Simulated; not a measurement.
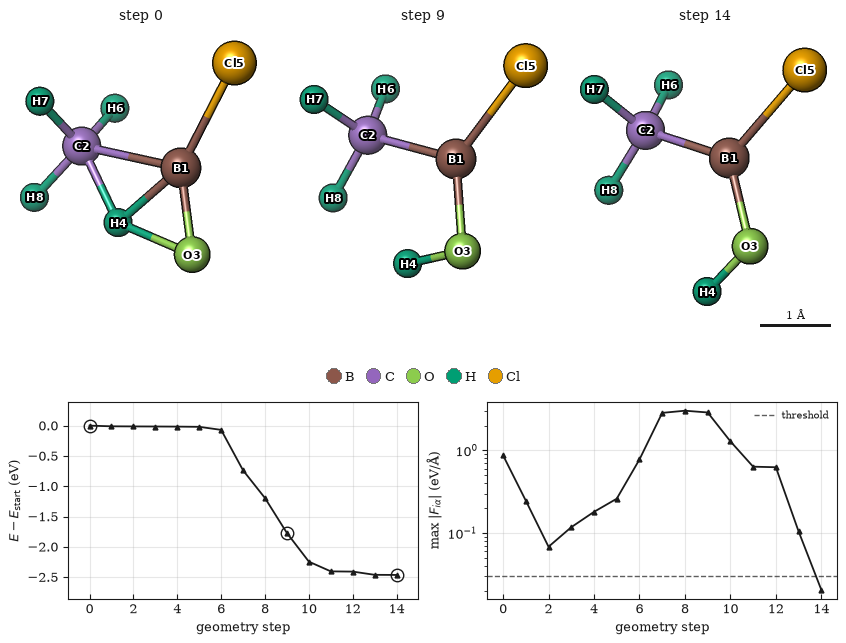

Frames of a relaxation of CH4BClO, marked on the history of the run. The picture is a ball-and-stick view, seen from a free direction.

The calculation used an electronic-structure code, RKS PBE-D4/pcseg-2.

Input file:
```yaml
crystal:
  periodic: [false, false, false]
  atoms:
    - {symbol: B, position_ang: [-0.628649, -0.352449, -0.730051]}
    - {symbol: C, position_ang: [0.464776, 0.320170, 0.555427]}
    - {symbol: O, position_ang: [-0.461424, -1.606229, -0.873927]}
    - {symbol: H, position_ang: [0.301459, -0.884289, 0.085357]}
    - {symbol: Cl, position_ang: [-1.622027, 0.914354, -1.428233]}
    - {symbol: H, position_ang: [-0.263394, 0.759208, 1.233982]}
    - {symbol: H, position_ang: [1.009893, 1.070279, -0.013357]}
    - {symbol: H, position_ang: [1.199267, -0.221045, 1.170800]}
basis:
  gaussian: {orbitals: pcseg-2}
hamiltonian: {xc: pbe, dispersion: d4}
relax: {f_tol: 0.03, max_steps: 60, escape_saddle: false}
```

Launched with:
```bash
dft run in.yaml --threads 2 --pin off --events-out ev --progress --plain --max-ram 4352MiB
```

What happens along the run?

After 14 geometry steps the energy has fallen by 2.465 eV. Largest force component: 0.87 eV/Å at the start, 0.021 eV/Å at the end. The largest move after the best rigid fit is that of H4, 1.14 Å. By element the largest moves are H 1.14 Å, B 0.33 Å, C 0.23 Å, O 0.15 Å, Cl 0.14 Å. Near-neighbour distances that change, for instance: C2–H4 1.303 → 2.654 Å, B1–H4 1.346 → 1.945 Å, O3–H4 1.422 → 0.970 Å, B1–C2 1.817 → 1.568 Å. Bonds break: C2–H4 (1.30 → 2.65 Å). Bond angles that change, for instance: O3–B1–Cl5 137.8° → 115.1°, B1–C2–H8 128.0° → 113.8°, C2–B1–O3 111.4° → 125.1°. Cost: 23 s on 2 threads of Intel Xeon 6975P-C (shared host). From step 0 to 9: H4 moves most (0.62 Å), energy −1.773 eV. From step 9 to 14: H4 moves most (0.54 Å), energy −0.692 eV.
